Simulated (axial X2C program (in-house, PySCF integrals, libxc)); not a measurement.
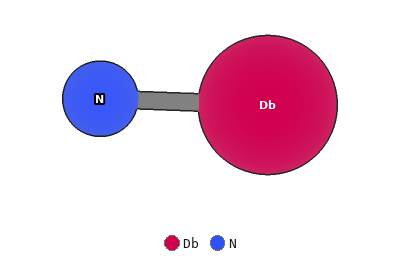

Figure 1. The molecule at the reference distance of 1.769 Å.

# Relativistic diatomic calculation for DbN⁻

System: DbN⁻, single determinant with Ω = 3/2.
Method: PBE0, two-component X2C with atomic mean-field Coulomb and Gaunt terms, Db dyall-av3z, N dyall-av3z (cores contracted) (axial X2C program (in-house, PySCF integrals, libxc)).

The input:
```
{"zs": [105, 7], "q": -1, "bas": ["dyall-av3z", "dyall-av3z"], "levels": ["PBE0", "HF", "BLYP", "PW91"], "cc": false, "r0": 1.96, "npts": 10, "nst": 2, "ntry": 6}
```

The line is the task of a batch: nuclear charges, charge, bases, the levels to run, a first guess of the distance and further settings. This report covers PBE0 with spin-orbit coupling. The log is that of the reference distance 1.769 Å, started from orbitals converged before.

Hardware: 1 thread of Arm Neoverse N1, 54 GiB of memory available, shared host.

Launched within a batch (the task file carries these settings):
```bash
python <driver script> task.json out
```

The program's output:
```
two-component X2C + atomic mean field  PBE0
basis functions 270  fitting functions 1305  grid points 5074
iter        total energy     max residual
   1     -39698.006073953     9.58e-06
   2     -39698.006073954     2.09e-05
   3     -39698.006073960     9.20e-06
   4     -39698.006073962     3.97e-06
converged
one-electron -53999.65971479  Coulomb 14768.79287002  exact exchange -156.29991837  xc functional -481.46677865  nuclear repulsion 219.86729792  atomic mean-field constant -49.23983010
```

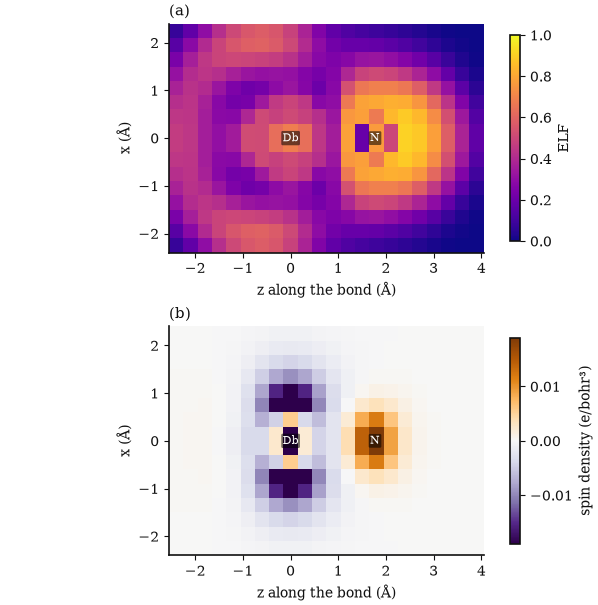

Figure 2. (a) electron localisation function; (b) spin density, in a plane that holds the axis, at 1.77 Å, on points 0.3 Å apart (one half computed, the other mirrored); the structure near the nuclei is finer than these points.

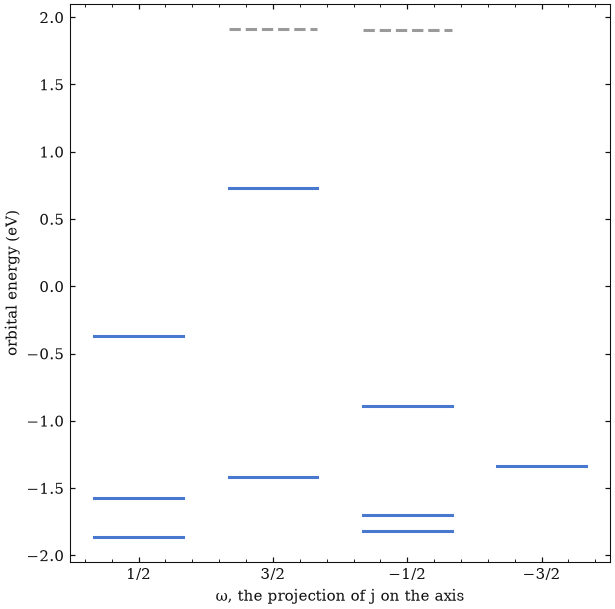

Figure 3. Orbital energies near the frontier at 1.77 Å, filled (solid) and empty (dashed). The highest filled spinor (3/2; 92 % Db d, 3 % N d) lies at 0.73 eV, the lowest empty one (−1/2; 97 % Db p, 2 % Db d) at 1.91 eV. A filled level above zero is held only by the finite basis .

Outcome:

- outcome: not converged in a step after the SCF shown
- wall time: 12 s

Diagnosis:

The SCF whose log is shown converged, but a later step did not. The run therefore gave no full result.
